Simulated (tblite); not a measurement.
# C₆H₉O (charge +1): frequency calculation

C₆H₉O, charge +1, computed with GFN2-xTB harmonic vibrations, gas phase (tblite 0.8.0).

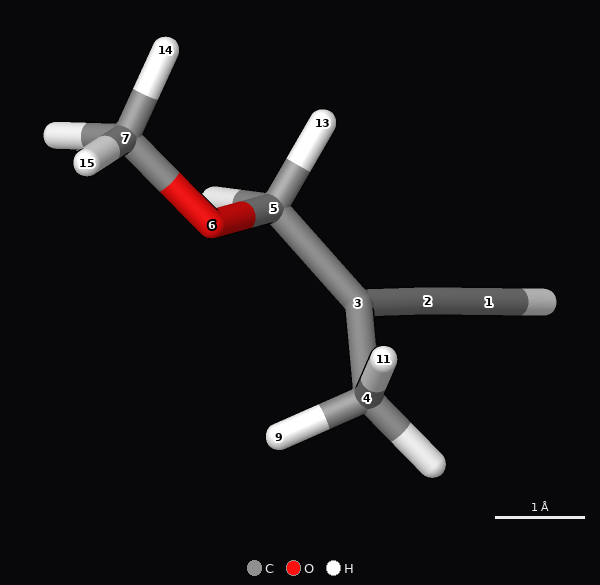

The structure (stick view, seen at a tilt; atoms are numbered from 1 in the order of the input). Bond lengths as drawn: C–C 1.21 to 1.47 Å, C–H 1.06 to 1.11 Å and C–O 1.38 to 1.42 Å.

### The input
```
{"job": {"kind": "ir", "xc": "GFN2-xTB", "basis": "xTB"}, "charge": 1, "multiplicity": 1}
C      2.455578     2.296084    -0.532094
C      1.735851     1.342575    -0.334428
C      0.943633     0.230277    -0.115935
C      1.512367    -1.093580    -0.018294
C     -0.508529     0.387279     0.020948
O     -1.139593    -0.825282     0.222736
C     -2.552543    -0.760469     0.330861
H      3.081181     3.128367    -0.705197
H      1.018680    -1.742376    -0.754620
H      2.592586    -1.122808    -0.122542
H      1.186670    -1.546802     0.927456
H     -0.892887     0.918352    -0.874373
H     -0.702905     1.101692     0.848300
H     -2.858337    -0.129175     1.168987
H     -2.884038    -1.780530     0.507424
H     -3.002911    -0.385717    -0.592051
```

The first line tells a small driver script what to run in tblite; the rest is the geometry in Å.

Hardware: 1 CPU thread, shared host.

Command:
```bash
OMP_NUM_THREADS=1 python <driver script> task.json out
```

### Output
```
mode    cm-1     km/mol
  1      82.6      0.45
  2      93.9      5.62
  3     123.2      0.28
  4     156.6     11.34
  5     205.0     12.81
  6     205.9     10.03
  7     259.3     28.36
  8     349.0      1.43
  9     446.3      0.64
 10     457.8      5.39
 11     500.8      6.85
 12     683.6     27.78
 13     683.8      8.70
 14     709.5      2.60
 15     839.2      9.80
 16     919.6     51.16
 17     961.9     27.12
 18    1001.2     19.02
 19    1096.8      1.74
 20    1111.9     82.04
 21    1129.0      6.21
 22    1149.8    103.32
 23    1220.1     80.91
 24    1252.9    354.33
 25    1289.0     74.08
 26    1321.3     32.22
 27    1326.3     25.59
 28    1368.1      3.30
 29    1403.6     10.85
 30    1430.6     44.48
 31    1452.7     21.05
 32    1456.3      7.87
 33    2174.2    228.70
 34    2734.4      4.70
 35    2791.5      1.43
 36    2894.3     35.39
 37    2949.2     68.28
 38    2963.4     16.98
 39    2972.0     19.74
 40    3054.8      0.21
 41    3078.1      5.63
 42    3325.7    159.87
ZPE 332.713  H(298)-E 359.060  G(298)-E 245.962 kJ/mol  S 379.33 J/(mol K)
```

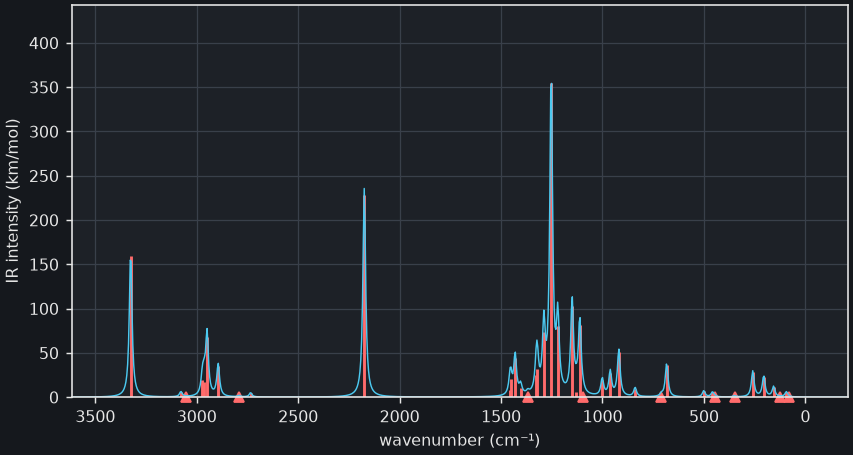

Harmonic infrared spectrum, unscaled: sticks (degenerate modes added up, dark ones marked on the axis) with a Lorentzian envelope of 16 cm⁻¹ full width, scaled to the tallest stick. 42 modes from 83 to 3326 cm⁻¹, none imaginary. The strongest line is at 1253 cm⁻¹ (354 km/mol).

### Results in brief

| quantity | value |
| --- | --- |
| outcome | converged |
| total energy | −569.9179 eV |
| zero-point energy | 79.5200 kcal/mol |
| peak memory | 0.19 GiB |

Run time: the GFN2-xTB harmonic vibrations run behind this (16 atoms in its input) took 0.37 s (wall time) on one thread of Arm Neoverse V2. The machine was shared, so the time is rough.
